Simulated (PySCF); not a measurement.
NMR shielding calculation, with input and output: C3H4F2GeN2

C3H4F2GeN2, computed with GIAO PBE0/6-311G** NMR shielding, non-relativistic, gas phase (PySCF 2.14.0).

The geometry comes from this level: B3LYP-D3(BJ)/def2-SVP. Figures and captions count atoms from 1; the log counts them from 0 in places.

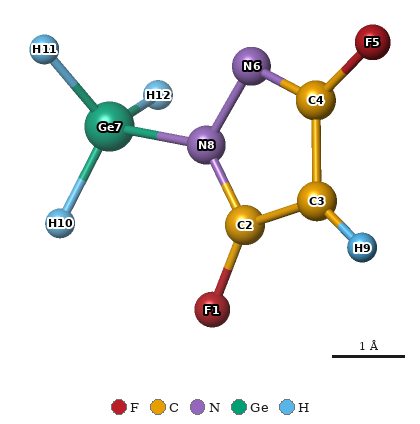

**Figure 1.** The structure (ball-and-stick view, seen at a tilt; atoms are numbered from 1 in the order of the input). Sticks mark near contacts. Bond lengths as drawn: C–C 1.38 to 1.42 Å, C–F 1.32 Å, C–H 1.09 Å, C–N 1.31 to 1.36 Å, Ge–H 1.53 Å, Ge–N 1.89 Å and N–N 1.37 Å.

The input:
```
{"job": {"kind": "nmr", "xc": "PBE0", "basis": "6-311G**", "pop": false}, "charge": 0, "multiplicity": 1}
F     -0.287209    -3.271026    -2.120201
C     -0.327066    -2.007151    -1.735062
C      0.662326    -1.211208    -1.197879
C     -0.028367     0.015169    -1.022059
F      0.491816     1.124937    -0.524583
N     -1.283941    -0.016678    -1.400304
Ge    -3.171649    -1.749177    -2.548788
N     -1.476894    -1.297690    -1.849023
H      1.693032    -1.462772    -0.970004
H     -3.163560    -3.276397    -2.689785
H     -4.192367    -1.246496    -1.524809
H     -3.308493    -1.043126    -3.904773
```

The first line tells a small driver script what to run in PySCF; the rest is the geometry in Å.

Run on 1 CPU thread, shared host.

Launch command:
```bash
OMP_NUM_THREADS=1 python <driver script> task.json out
```

The program's output:
```
coarse grid: 53688 points
cycle   1  E = -2502.1144028357  dE = -4.408e-01  |g| = 1.682e+00  |ddm| = 3.196e+00
cycle   2  E = -2502.0178292031  dE =  9.657e-02  |g| = 1.442e+00  |ddm| = 1.320e+00
cycle   3  E = -2502.2117762687  dE = -1.939e-01  |g| = 4.425e-01  |ddm| = 1.018e+00
cycle   4  E = -2502.2369074562  dE = -2.513e-02  |g| = 1.707e-01  |ddm| = 3.449e-01
cycle   5  E = -2502.2421876139  dE = -5.280e-03  |g| = 1.567e-02  |ddm| = 1.168e-01
cycle   6  E = -2502.2422206056  dE = -3.299e-05  |g| = 9.470e-03  |ddm| = 1.681e-02
cycle   7  E = -2502.2422345096  dE = -1.390e-05  |g| = 1.615e-03  |ddm| = 7.249e-03
cycle   8  E = -2502.2422347913  dE = -2.817e-07  |g| = 1.023e-03  |ddm| = 1.707e-03
final grid: 113344 points
cycle   9  E = -2502.2422321315  dE =  6.428e-07  |g| = 2.003e-03  |ddm| = 2.235e-03
cycle  10  E = -2502.2422293524  dE =  2.779e-06  |g| = 4.059e-03  |ddm| = 3.981e-03
cycle  11  E = -2502.2422330107  dE = -3.658e-06  |g| = 1.788e-04  |ddm| = 2.722e-03
cycle  12  E = -2502.2422330164  dE = -5.649e-09  |g| = 1.716e-05  |ddm| = 1.272e-04
cycle  13  E = -2502.2422330164  dE = -3.820e-11  |g| = 4.619e-06  |ddm| = 1.506e-05
```

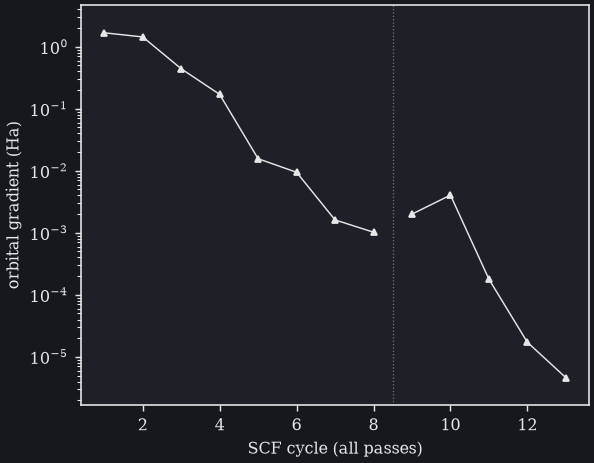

**Figure 2.** Convergence of the self-consistent field: orbital gradient against the SCF cycle. The dotted line marks the change from a coarse to the final integration grid. The first 8 cycles use a coarse grid, the final grid takes over at cycle 9, and the field converges after 13 cycles in all.

```
converged SCF energy = -2502.2422330164

GIAO shielding tensors (ppm)
atom      isotropic    diamagn.    paramagn.     s11        s22        s33       span
  0 F      299.269     465.868    -166.599    210.950    311.126    375.731    164.782
  1 C       22.901     252.750    -229.849    -40.340     39.551     69.493    109.832
  2 C      110.739     258.734    -147.995     69.863     95.731    166.622     96.759
  3 C       18.742     247.755    -229.014    -59.045     46.493     68.777    127.822
  4 F      295.956     473.390    -177.435    195.042    327.975    364.850    169.808
  5 N      -20.825     324.931    -345.756   -217.741      6.826    148.439    366.180
  6 Ge    1496.497    2752.007   -1255.510   1401.954   1477.124   1610.413    208.459
  7 N       83.709     329.189    -245.480     20.932     95.770    134.425    113.493
  8 H       26.338      31.460      -5.122     23.120     26.427     29.467      6.347
  9 H       26.045      25.862       0.183     18.936     23.080     36.118     17.182
 10 H       26.191      27.217      -1.026     19.582     22.025     36.966     17.384
 11 H       26.215      25.807       0.408     19.836     21.712     37.097     17.261
```

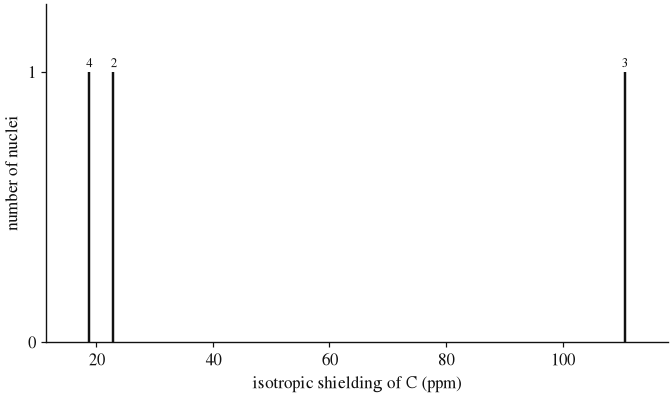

**Figure 3.** Isotropic shieldings of the carbon nuclei in this fixed geometry, labelled by atom number; shielding grows to the right, so chemical shift grows to the left. The least shielded is C4 (18.7 ppm), the most shielded C3 (110.7 ppm).

Results in brief:

| quantity | value |
| --- | --- |
| outcome | converged |
| total energy | −2502.242233 hartree |
| HOMO | −7.23 eV |
| LUMO | −0.07 eV |
| dipole moment | 2.85 D |
| isotropic shielding, F | 296.0 to 299.3 ppm |
| isotropic shielding, C | 18.7 to 110.7 ppm |
| isotropic shielding, N | −20.8 to 83.7 ppm |
| isotropic shielding, Ge | 1496.5 ppm |
| isotropic shielding, H | 26.0 to 26.3 ppm |
| wall time | 25 s |
| peak memory | 0.92 GiB |

Remarks:

Spin–orbit coupling is left out, which matters for the heavy atoms.

Hardware: one thread of Arm Neoverse V1. The machine was shared with other jobs.
